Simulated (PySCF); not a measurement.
# C6H13PSi (SMILES CCP1CCC=C1[SiH3]): what the fields show

```xyz
21

C    -1.7696    0.9376    0.5120
C    -1.3919    0.9080   -0.9609
P    -0.0186   -0.2536   -1.4767
C    -0.5222   -1.8492   -0.6305
C     0.1894   -1.9475    0.7244
C     1.1558   -0.8112    0.8287
C     1.1727    0.1076   -0.1332
Si    2.2771    1.6254   -0.2127
H    -2.1491   -0.0272    0.8401
H    -2.5488    1.6802    0.6789
H    -0.9103    1.1968    1.1271
H    -1.0683    1.9020   -1.2849
H    -2.2601    0.6351   -1.5695
H    -0.2106   -2.6663   -1.2859
H    -1.6084   -1.9032   -0.5442
H     0.7180   -2.8994    0.8220
H    -0.5197   -1.8917    1.5566
H     1.8039   -0.7705    1.6941
H     2.8654    1.7189   -1.5493
H     1.4703    2.8234    0.0514
H     3.3160    1.5017    0.8124
```

Geometry: GFN2-xTB.

All numbers below come from PBE0/pcSseg-1, SCF density, gas phase, non-relativistic (PySCF 2.14.0).

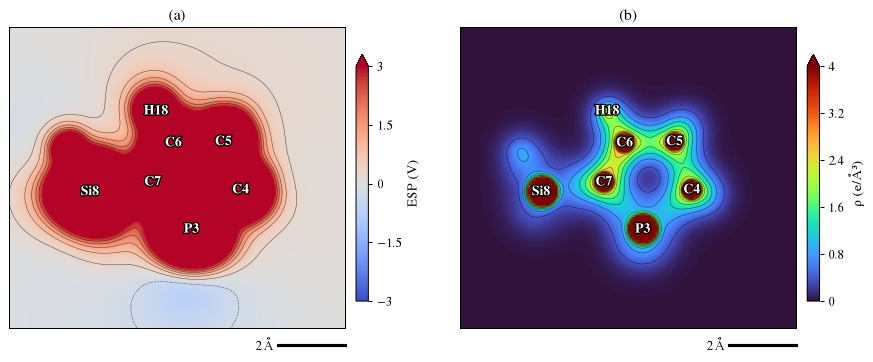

Figure 1. (a) electrostatic potential; (b) total electron density on the plane of atoms C4, P3 and C7.

Interpret the plot.

- Atoms in the plane: P, C, Si and H.
- C–C (1.33 Å): the density is about 2.3 e/Å³ at the midpoint.
- C–P (1.83 Å): the density is about 1.1 e/Å³ at the midpoint.
- C–Si (1.88 Å): ρ is about 0.92 e/Å³ halfway.
- C–H (1.08 Å): ρ at the midpoint is about 2 e/Å³.
- C–C (1.50 Å): ρ at the midpoint is about 1.7 e/Å³.
- In this plane, outside the dense part of the molecule, the potential is most negative (−0.7 V) near P3.

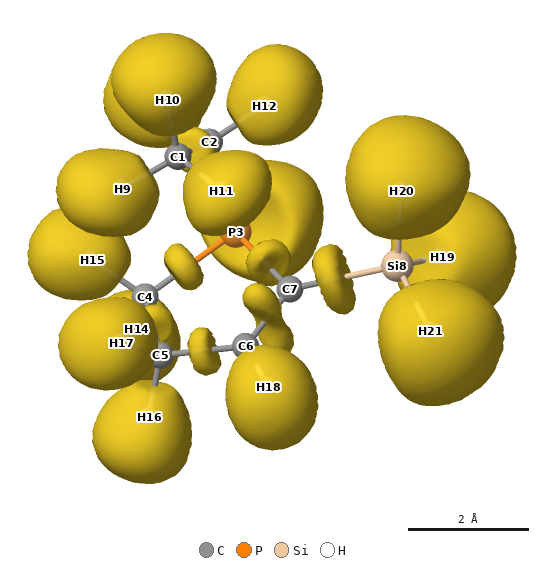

Figure 2. Isosurface of the electron localisation function at 0.85 (yellow), seen at a tilt. Core shells and regions of very low density are left out.

What do the ELF domains correspond to?

At this value the surface marks out four regions between bonded C–C atoms (shared pairs), three regions between bonded C–P atoms (shared pairs), one region between bonded C–Si atoms (shared pairs), 13 regions around hydrogen nuclei and one lobe on P, pointing away from the bonds (lone pairs). Profiles from the grid: C–C (1.33 Å): the ELF peaks at about 0.90 between the atoms: a multiple bond. C–P (1.83 Å): the ELF peaks at about 0.95 between the atoms, as expected for a covalent bond.

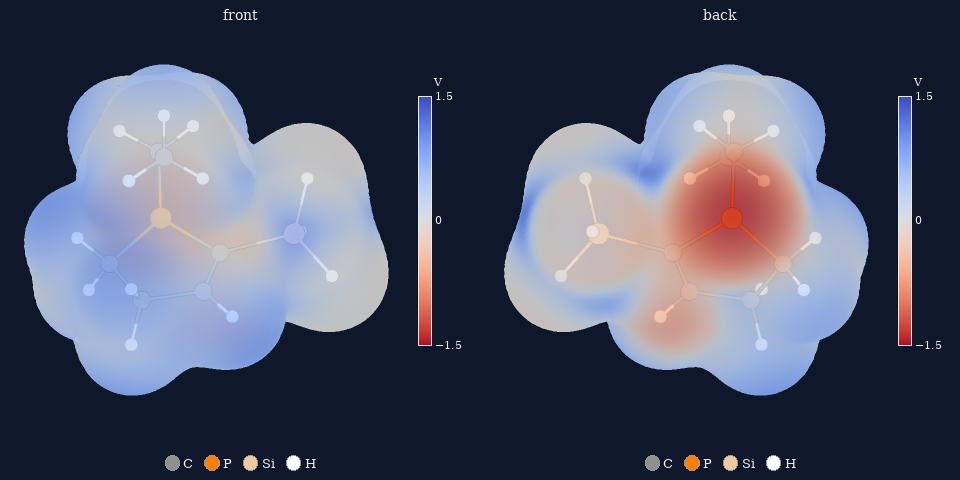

Figure 3. The electrostatic potential painted on the density surface at 0.002 e/bohr³, seen from the front and from behind; the colour scale runs from red (negative) to blue (positive).

Describe the electrostatic potential map.

The most negative region (about −1.3 V, or −30 kcal/mol for a unit charge) lies over P3, the most positive (about +1.0 V, or +23 kcal/mol for a unit charge) over Si8.

What dipole moment does the calculation give?

Its dipole moment is 1.96 D.

Time and hardware: the PBE0/pcSseg-1 NMR shielding run behind this (21 atoms in its input) took 44 s (wall time) on one thread of Arm Neoverse V2, with a peak memory of 0.92 GiB. The host was shared, so the time is rough.
